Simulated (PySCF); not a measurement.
## Electronic structure of C$_{6}$H$_{14}$O$_{2}$Si in real space

```json
{"atom": "C", "x (Å)": "1.6744", "y (Å)": "1.6792", "z (Å)": "0.0711"}
{"atom": "Si", "x (Å)": "0.8706", "y (Å)": "0.0238", "z (Å)": "0.5302"}
{"atom": "O", "x (Å)": "1.5350", "y (Å)": "-1.1980", "z (Å)": "-0.4245"}
{"atom": "C", "x (Å)": "2.7997", "y (Å)": "-1.5147", "z (Å)": "-0.3618"}
{"atom": "O", "x (Å)": "3.6084", "y (Å)": "-1.0238", "z (Å)": "0.3673"}
{"atom": "C", "x (Å)": "-0.9857", "y (Å)": "-0.0772", "z (Å)": "0.0753"}
{"atom": "C", "x (Å)": "-1.7384", "y (Å)": "1.0285", "z (Å)": "0.8134"}
{"atom": "C", "x (Å)": "-1.5631", "y (Å)": "-1.4314", "z (Å)": "0.4950"}
{"atom": "C", "x (Å)": "-1.1978", "y (Å)": "0.1006", "z (Å)": "-1.4305"}
{"atom": "H", "x (Å)": "1.2876", "y (Å)": "2.4934", "z (Å)": "0.6753"}
{"atom": "H", "x (Å)": "1.5039", "y (Å)": "1.9296", "z (Å)": "-0.9737"}
{"atom": "H", "x (Å)": "2.7481", "y (Å)": "1.6321", "z (Å)": "0.2269"}
{"atom": "H", "x (Å)": "1.0974", "y (Å)": "-0.3397", "z (Å)": "1.9299"}
{"atom": "H", "x (Å)": "3.0431", "y (Å)": "-2.3165", "z (Å)": "-1.0832"}
{"atom": "H", "x (Å)": "-1.3748", "y (Å)": "2.0088", "z (Å)": "0.5162"}
{"atom": "H", "x (Å)": "-2.8036", "y (Å)": "0.9782", "z (Å)": "0.5915"}
{"atom": "H", "x (Å)": "-1.6097", "y (Å)": "0.9317", "z (Å)": "1.8884"}
{"atom": "H", "x (Å)": "-1.0475", "y (Å)": "-2.2429", "z (Å)": "-0.0128"}
{"atom": "H", "x (Å)": "-1.4626", "y (Å)": "-1.5791", "z (Å)": "1.5680"}
{"atom": "H", "x (Å)": "-2.6215", "y (Å)": "-1.4869", "z (Å)": "0.2416"}
{"atom": "H", "x (Å)": "-0.6607", "y (Å)": "-0.6646", "z (Å)": "-1.9860"}
{"atom": "H", "x (Å)": "-2.2573", "y (Å)": "0.0193", "z (Å)": "-1.6726"}
{"atom": "H", "x (Å)": "-0.8501", "y (Å)": "1.0767", "z (Å)": "-1.7619"}
```

Geometry: GFN2-xTB.

Level of theory: PBE0/pcSseg-1, SCF density, gas phase, non-relativistic (PySCF 2.14.0).

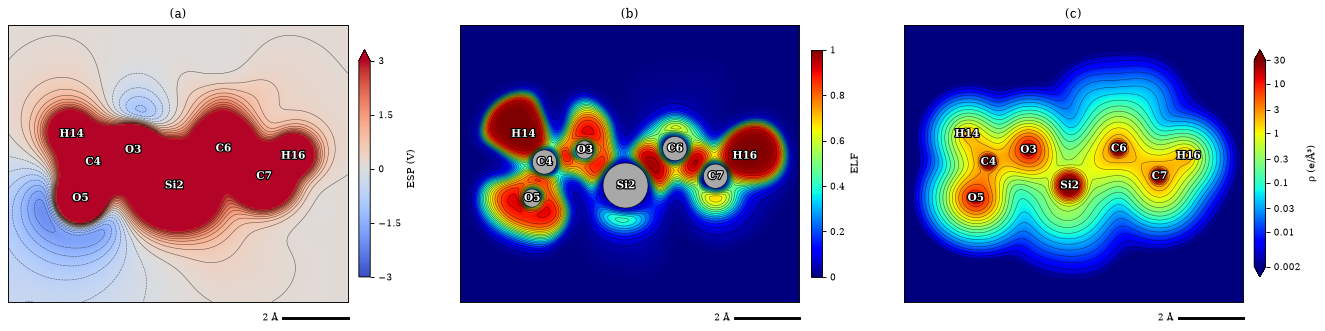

Figure 1. (a) electrostatic potential; (b) electron localisation function; (c) electron density on the plane of atoms Si2, C6 and C7. Grey discs cover the atomic cores in the ELF map.

> Describe what can be read from this map.

The plane passes through Si, O, C and H nuclei. C–O (1.19 Å): the density is about 3.4 e/Å³ at the midpoint; the ELF peaks at about 0.85 between the atoms; a short, multiple covalent bond. C–C (1.53 Å): ρ is about 1.6 e/Å³ halfway; the ELF peaks at about 0.95 between the atoms, as expected for a covalent bond. Si–O (1.69 Å): the density is about 1 e/Å³ at the midpoint; the ELF peaks at about 0.90 between the atoms: a polar covalent bond. C–Si (1.91 Å): ρ at the midpoint is about 0.94 e/Å³; the ELF peaks at about 0.95 between the atoms (a covalent bond). C–H (1.11 Å): ρ is about 2 e/Å³ halfway; the ELF climbs to about 1 towards the hydrogen, as it does in any bond to H: a covalent bond by its length. The ELF also peaks beside O5 and O3, away from the bonds: lone-pair regions. In this plane, outside the dense part of the molecule, the potential is most negative (−2.0 V) near O5.

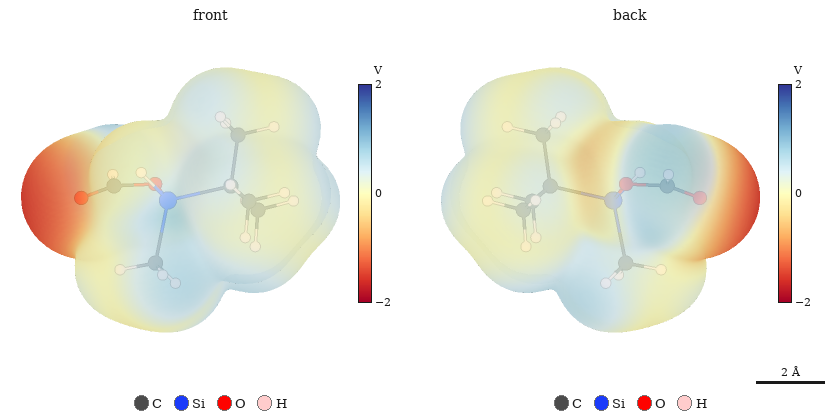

Figure 2. The molecular electrostatic potential painted on the density surface at 0.001 e/bohr³, seen from the front and from behind; red is negative and blue positive.

> Describe the electrostatic potential map.

The most negative region (about −1.5 V) lies over O5, the most positive (about +0.8 V) over Si2 and H14. O5 is a likely acceptor of a hydrogen bond.

Run time: the PBE0/pcSseg-1 NMR shielding run behind this (23 atoms in its input) took 1.9 min on one thread of Arm Neoverse N1, with a peak memory of 1.1 GiB. The host was shared, so the time is rough.
